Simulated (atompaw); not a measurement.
# C: pseudopotential generation

System: carbon (C, Z = 6), core [He], reference valence 2s1 2p3, valence charge 4.
Method: PAW (atompaw) potential, PBE, scalar-relativistic, made with atompaw 4.2.0.5.

**Input file**
```
C 6
GGA-PBE scalarrelativistic loggrid 1500 logderivrange -3 5 201
2 2 0 0 0 0
2 0 1
2 1 3
0 0 0
c
v
v
1
2.55 2.10 1.90 2.10
y
3.43
n
y
0.15
n
custom polynom vanderbiltortho sinc
bessel
1.20
1.20
2.55
2.55
```

The lines that ask for output files, and the closing END, are left off the end of the input.

Hardware: 1 CPU thread, shared host.

Launched with:
```bash
atompaw < C.input > C.log
```

**Output**
```
 Completed calculations for C (AE)

 Exchange-correlation type: GGA, Perdew-Burke-Ernzerhof

 Radial integration grid is logarithmic
 r0 =   1.2320561E-03 h =   7.3923368E-03   n =      1500 rmax =   8.0000000E+01

 Scalar relativistic calculation

 AEatom converged in  28 iterations
   nz     =   6.00
   delta  =       8.299379759915E-17

 All Electron Orbital energies:
  n  l      occupancy      energy
  1  0      2.0000000E+00 -2.0164095E+01
  2  0      1.0000000E+00 -1.0437609E+00
  2  1      3.0000000E+00 -4.1984006E-01

 Total energy
   Total                    :      -74.90651746332520

 ---
 Completed calculations for C (SC)

 Exchange-correlation type: GGA, Perdew-Burke-Ernzerhof

 Radial integration grid is logarithmic
 r0 =   1.2320561E-03 h =   7.3923368E-03   n =      1500 rmax =   8.0000000E+01

 Scalar relativistic calculation

 SCatom converged in   1 iterations
   nz     =   6.00
   delta  =       2.379508272652E-17

 Valence Electron Orbital energies:
  n  l      occupancy      energy
   2  0      1.0000000E+00 -1.0437609E+00
   2  1      3.0000000E+00 -4.1984006E-01

 Total energy
   Total                    :      -74.90651746407764
   Valence                  :      -17.14625432144372

 PAW parameters:
       lmax =            1
         rc =    2.5516248300106272
        irc =         1034
   rc_shape =    2.1052353353616957
    rc_vloc =    1.9122256902262804
    rc_core =    2.1052353353616957
   Vloc: truncated form - Vps(r)=A.sin(qr)/r for r<rc
   Projector type: polynomial pseudization + Vanderbilt ortho.
   Sinc^2 compensation charge shape zeroed at   2.1052E+00

 Number of basis functions     4
 No.   n  nodes  l      Energy         Cp coeff         Occ
  1    2    1    0   -0.1043761E+01 -0.3393758E+01  0.1000000E+01
  2  999    2    0    0.3430000E+01  0.1714767E+01  0.0000000E+00
  3    2    0    1   -0.4198401E+00  0.4592321E+03  0.3000000E+01
  4  999    1    1    0.1500000E+00  0.1251802E+02  0.0000000E+00

 Eigenvalues of overlap operator (in the basis of projectors):
    1        1.35545477E-01
    2        3.68736018E-01
    3        1.07517754E+01
    4        3.27664652E+02

 Orbital leakage outside PAW augmentation regions
   orb  is_core?  %out_of_sphere
   1 0    T           0.00
   2 0    F           9.20
   2 1    F          18.20

 Summary of PAW energies
   Total valence energy     :    -17.14625584065824
   Smooth energy            :      3.82766540103338
   One center               :    -20.97392124169162
   Smooth kinetic           :      3.58651986803144
   Vloc energy              :      0.59488922265668
   Smooth exch-corr         :     -1.76314337160025
   One-center xc            :     -8.27933411933166
```

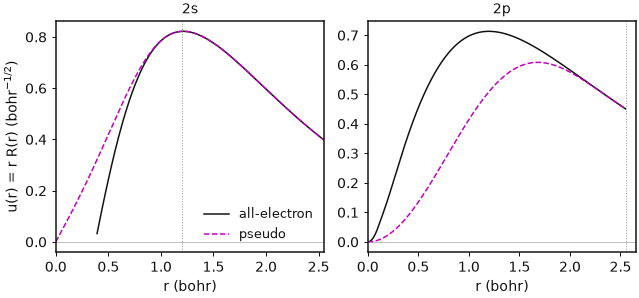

*All-electron valence functions (solid) with their pseudo partners (dashed). Dotted lines mark the matching radii. The innermost oscillations of some all-electron curves aren't drawn.*

Pseudo-waves: 2s has no node; 2p has no node.

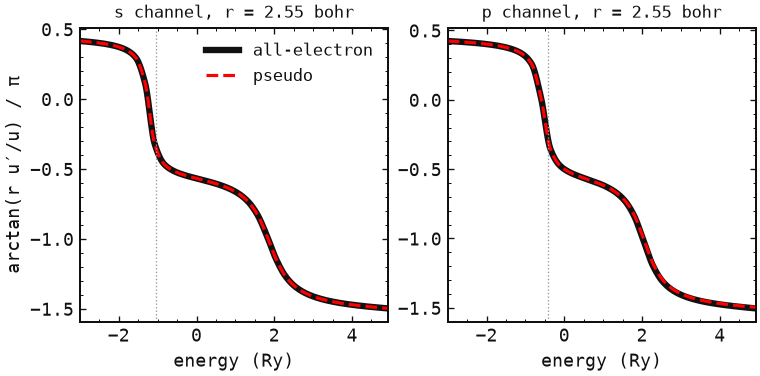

*Unwrapped phase arctan(r u′/u) in units of π against energy, all-electron (solid) and pseudo (dashed); the pseudo phase is matched to the all-electron one at the reference energy. Here u = r R(r). The dotted line marks the reference energy of the channel.*

- Range over which the phases agree within 0.05 rad: s: over the whole range drawn; p: up to about 2.1 Ry.
- Poles, where the radial function vanishes at the test radius: s: all-electron at -0.7 Ry, pseudo at -0.7 Ry; p: all-electron at -0.0 and 4.8 Ry, pseudo at -0.0 Ry.

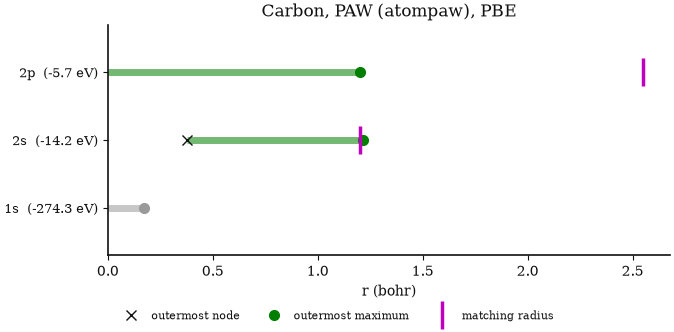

*Outer shells of the all-electron reference atom: each bar runs from the outermost node (or the nucleus) to the outermost maximum of u(r); the tick is the radius chosen for the pseudo-wave. Shells without a tick have no pseudo-wave of their own. Levels, nodes and maxima are from ld1.x, scalar-relativistic.*

- Radii against the shells: 2s: 1.20 bohr, between node and maximum; 2p: 2.55 bohr, outside the maximum.

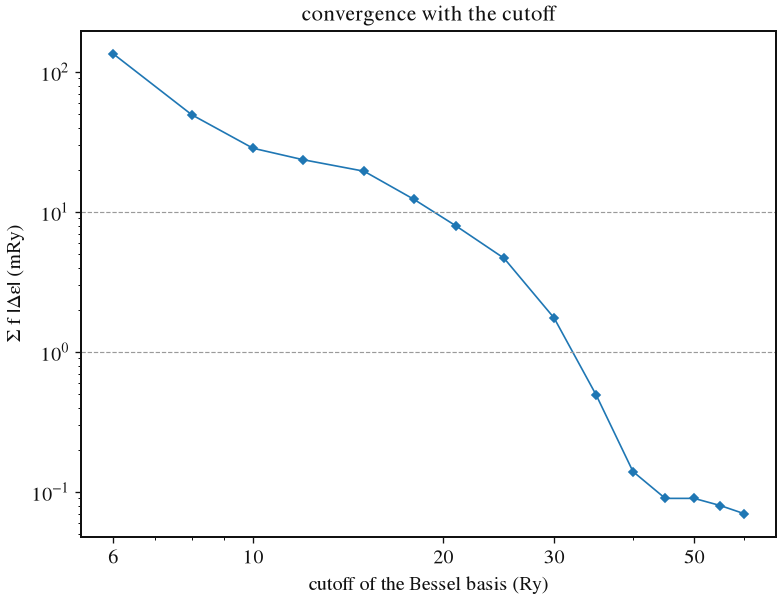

*The pseudo-atom Hamiltonian at the reference potential is diagonalised in spherical Bessel functions (20 bohr box) up to the cutoff. Curve: occupation-weighted sum of the valence levels' distances from their values at 400 Ry.*

- Error at 25 Ry: about 4.7 mRy.
- Cutoffs for 10 and 1 mRy in the occupation-weighted sum of levels: 21 Ry and 35 Ry, on the ladder of cutoffs that was run.

**Results in brief**

- outcome: generated
- cutoffs needed: 21 Ry and 35 Ry (the cutoffs, on a coarse ladder, from which the occupation-weighted sum of valence levels, in a spherical-Bessel basis at the reference potential, stays within 10 and 1 mRy of its value at 400 Ry); ghost states and empty shells don't enter this sum
- ghost test: no ghost state below the valence levels in the s, p, d, f channels (spherical-Bessel basis up to 400 Ry, 20 bohr box)
- lowest eigenvalue of the overlap operator S in a Bessel basis (separate test): 0.2 (s channel)
- overlap eigenvalues printed by atompaw (projector basis): 0.136, 0.369, 10.8, 328
- share of each valence orbital outside the PAW sphere: 2s 9 %, 2p 18 %
- range over which the phases arctan(r u′/u) at the test radius agree within 0.05 rad (a looser test near the poles than one of phase shifts): s: over the whole range computed; p: up to about 2.1 Ry
- valence energy, all-electron and PAW: −17.1463 and −17.1463 Ry
- wall time: 1.6 s
